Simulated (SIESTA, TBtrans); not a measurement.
# 2 layers of MgO(001) between Fe(100) leads (relaxed at zero bias, lead layers held): electron transport, part 2 of 5

A study of how the conductance of 2 layers of MgO(001) between Fe(100) leads (relaxed at zero bias, lead layers held) changes with the level of theory. The current runs along the third cell vector; the first and last atoms are layers of the leads.

SIESTA 5.4.2 and TBtrans 5.4.2; PBE, numerical atomic orbitals (DZP), PseudoDojo norm-conserving files converted to PSML; other levels are named step by step (the session's first sound run).

So far. Step 2 (Relaxing the channel): The path lists 14 of the run's 15 geometries; the energy of the last one is missing from the table. From the first geometry to the last the energy changes by -0.116 eV.

## (3) The electrode

This step: PBE, numerical atomic orbitals (DZP), PseudoDojo norm-conserving files converted to PSML; periodic bulk run (SIESTA 5.4.2).

System of this step: principal layer of the lead. The cell holds 6 atoms: 6 Fe. Its edges and angles: a = 2.830 Å, b = 2.830 Å, c = 8.490 Å, α = 90.0°, β = 90.0°, γ = 90.0°. The structure's axis is c.

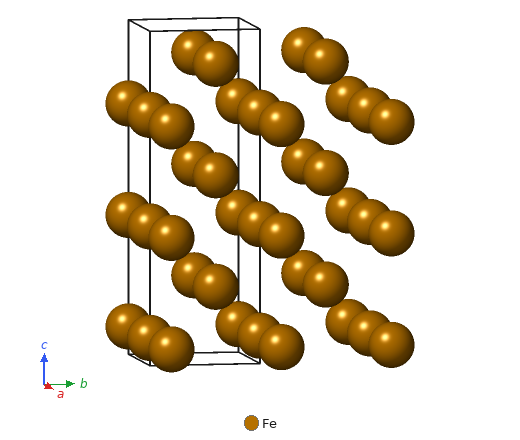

The cell of this step (iron orange). 2×2×1 cells are drawn. Some periodic images of atoms are drawn too.

The half-infinite leads enter through self-energies, which come from the Hamiltonian of one bulk principal layer. This run also gives the lead's Fermi level, to which the junction is matched.

The input, ELEC.fdf:

```
SystemLabel ELEC
NumberOfAtoms 6
NumberOfSpecies 3
%block ChemicalSpeciesLabel
  1 26 Fe
  2 8 O
  3 12 Mg
%endblock ChemicalSpeciesLabel
LatticeConstant 1.0 Ang
%block LatticeVectors
  2.830000 0.000000 0.000000
  0.000000 2.830000 0.000000
  0.000000 0.000000 8.490000
%endblock LatticeVectors
AtomicCoordinatesFormat Ang
%block AtomicCoordinatesAndAtomicSpecies
  0.000000 0.000000 0.707500 1
  1.415000 1.415000 2.122500 1
  0.000000 0.000000 3.537500 1
  1.415000 1.415000 4.952500 1
  0.000000 0.000000 6.367500 1
  1.415000 1.415000 7.782500 1
%endblock AtomicCoordinatesAndAtomicSpecies
%block DM.InitSpin
  1 2.50
  2 2.50
  3 2.50
  4 2.50
  5 2.50
  6 2.50
%endblock DM.InitSpin
XC.Functional GGA
XC.Authors PBE
PAO.BasisSize DZP
PAO.EnergyShift 0.01 Ry
PAO.SplitNorm 0.15
Mesh.Cutoff 300 Ry
ElectronicTemperature 300 K
Spin polarized
MaxSCFIterations 200
SCF.MustConverge true
SCF.DM.Tolerance 0.0001
SCF.H.Tolerance 0.001 eV
SCF.Mixer.Method Pulay
SCF.Mixer.Weight 0.05
SCF.Mixer.History 10
WriteMullikenPop 1
%block kgrid.MonkhorstPack
  10 0 0 0.0
  0 10 0 0.0
  0 0 12 0.0
%endblock kgrid.MonkhorstPack
Diag.ParallelOverK true
TS.HS.Save true
TS.DE.Save true
```

On the command line:

```
OMP_NUM_THREADS=1 mpirun -n 4 siesta ELEC.fdf > periodic.lead.out
```

Log:

```text
[set-up: chosen lines alone; mixer, timer, moment and ruler lines and repeats of a warning are left out throughout]
                           *  WELCOME TO SIESTA  *
reinit: Reading from file ELEC.fdf
reinit: System Label: ELEC
Semicore shell(s) with  8 electrons included in the valence for Fe
Semicore shell(s) with  8 electrons included in the valence for Mg
%block PAO.Basis                 # Define Basis set
# WARNING: This information might be incomplete!
Fe                    5                    # Species label, number of l-shells
 n=3   0   1                         # n, l, Nzeta
   2.379
   1.000
 n=4   0   2                         # n, l, Nzeta
   6.575      4.796
   1.000      1.000
 n=3   1   1                         # n, l, Nzeta
   2.635
   1.000
 n=4   1   1                         # n, l, Nzeta
   6.575
   1.000
 n=3   2   2                         # n, l, Nzeta
   4.098      2.575
   1.000      1.000
O                     2                    # Species label, number of l-shells
 n=2   0   2                         # n, l, Nzeta
   3.532      2.299
   1.000      1.000
 n=2   1   2 P   1                   # n, l, Nzeta, Polarization, NzetaPol
   4.300      2.782
   1.000      1.000
Mg                    4                    # Species label, number of l-shells
 n=2   0   1                         # n, l, Nzeta
   2.332
   1.000
 n=3   0   2                         # n, l, Nzeta
   7.124      5.248
   1.000      1.000
 n=2   1   1                         # n, l, Nzeta
   2.593
   1.000
 n=3   1   1                         # n, l, Nzeta
   7.124
   1.000
%endblock PAO.Basis
siesta: System type = bulk
initatomlists: Number of atoms, orbitals, and projectors:      6   114   108
redata: Spin configuration                          = collinear
redata: Mesh Cutoff                                 =   300.0000 Ry
redata: Max. number of SCF Iter                     =      200
Total number of electrons:    96.000000
siesta: k-grid: Number of k-points = 660
Attempting to read DM from file... Failed...
InitMesh: MESH = 30 x 30 x 90 = 81000
InitMesh: Mesh cutoff (required, used) =   300.000   310.579 Ry
[...]
iscf     Eharris(eV)        E_KS(eV)     FreeEng(eV)     dDmax    Ef(eV) dHmax(eV)
   scf:    1   -20381.368298   -20440.048893   -20440.059981  0.475369 -2.209516 11.373366
   scf:    2   -20449.030951   -20444.652220   -20444.663831  0.043651 -2.574338  9.788418
   scf:    3   -20460.742462   -20457.815957   -20457.829179  0.236741 -4.831752  0.725207
   scf:    4   -20457.658561   -20457.832666   -20457.846517  0.024425 -4.557237  0.845384
   scf:    5   -20458.079377   -20457.949096   -20457.963092  0.040020 -4.646375  0.310153
   scf:    6   -20457.978146   -20457.968394   -20457.982692  0.007377 -4.706254  0.057477
   scf:    7   -20457.971244   -20457.969821   -20457.984120  0.006964 -4.715805  0.030360
   scf:    8   -20457.968798   -20457.969661   -20457.984009  0.001794 -4.732223  0.047880
   scf:    9   -20457.970142   -20457.970005   -20457.984333  0.000822 -4.722857  0.003064
   scf:   10   -20457.969983   -20457.969996   -20457.984327  0.000201 -4.723680  0.007815
   scf:   11   -20457.969997   -20457.969996   -20457.984327  0.000028 -4.723648  0.007785
   scf:   12   -20457.970039   -20457.970020   -20457.984336  0.000209 -4.721644  0.001586
mix: Pulay -- inversion failed, > SVD [rank/size] 8 / 9
   scf:   13   -20457.970009   -20457.970016   -20457.984335  0.000104 -4.722594  0.002798
   scf:   14   -20457.970027   -20457.970022   -20457.984336  0.000075 -4.722323  0.000368
SCF Convergence by DM+H criterion
max |DM_out - DM_in|         :     0.0000745800
max |H_out - H_in|      (eV) :     0.0003680665
SCF cycle converged after 14 iterations
[...]
siesta: E_KS(eV) =           -20457.9700
[...]
Max    0.000000    constrained
[...]
siesta: Final energy (eV):
siesta:  Band Struct. =   -3498.849903
siesta:       Kinetic =    9405.910301
siesta:       Hartree =    4999.233143
siesta:         Edftu =       0.000000
siesta:       Eso     =       0.000000
siesta:    Ext. field =       0.000000
siesta:         Exch. =   -2746.903571
siesta:         Corr. =    -157.600973
siesta:     Bulk bias =       0.000000
siesta:   Exch.-corr. =   -2904.504544
siesta:  Ion-electron =  -19987.066973
siesta:       Ion-ion =  -11971.541950
siesta:       Ekinion =       0.000000
siesta: D3 dispersion =       0.000000
siesta:         Total =  -20457.970022
siesta:         Fermi =      -4.722323
[...]
WARNING: BASIS_ENTHALPY and BASIS_HARRIS_ENTHALPY files are deprecated. They will be removed in future releases.
[...]
Mulliken Atomic Populations:
Atom #   charge [q] valence [e]      Sz [e]  Species
     1     0.000000   16.000000    2.231038  Fe
     2     0.000000   16.000000    2.231038  Fe
     3     0.000000   16.000000    2.231038  Fe
     4    -0.000000   16.000000    2.231038  Fe
     5    -0.000000   16.000000    2.231038  Fe
     6    -0.000000   16.000000    2.231038  Fe
-------------------------------------------
 Total     0.000000               13.386227
[...]
Job completed
Job completed
```

Wall time 78 s (4 MPI ranks of Intel Xeon Platinum 8259CL at 2.50GHz (Skylake/Cascade Lake), shared host); peak memory 0.81 GiB.

This step gave:

- free energy: -20457.9843 eV
- Fermi energy: -4.722 eV
- orbitals: 114
- largest coupling past the next principal layer: 0 eV

Mulliken moment by atom:

| atom | Mulliken moment (μB) |
| --- | --- |
| Fe1 | 2.23 |
| Fe2 | 2.23 |
| Fe3 | 2.23 |
| Fe4 | 2.23 |
| Fe5 | 2.23 |
| Fe6 | 2.23 |

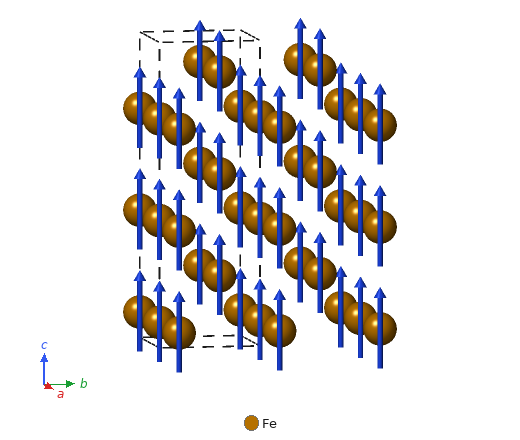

Mulliken moment as arrows, the longest 2.23 μB. Up and down stand for the sign. Arrows give size and sign along the axis of quantisation, drawn up and down the page. 2×2×1 cells are drawn. Some periodic images of atoms are drawn too.

SIESTA lists orbital radii in bohr. The longest on the lead's atoms, 6.58 bohr, is 3.48 Å, so two such orbitals overlap up to 6.96 Å; the nearest atoms of layers two apart are 10.11 Å apart. The projectors of the pseudopotentials let the Hamiltonian reach a little farther than the overlap.

The open system couples each principal layer to its neighbours alone. The stored Hamiltonian has no element past the next layer.

[end of part 2 of 5]

[Logs are printed without paths, hosts, clocks, repeated set-up lines and the standing remarks that a program may print on its own settings, such as how far it seeks lower states.]

[Hosts, paths, dates, database ids (printed as entryN), source tags and the programs' standing remarks are cut or masked in the printed files.]

[The hand estimate by Mott's formula is printed only where it lies within 25 % of the full integral.]
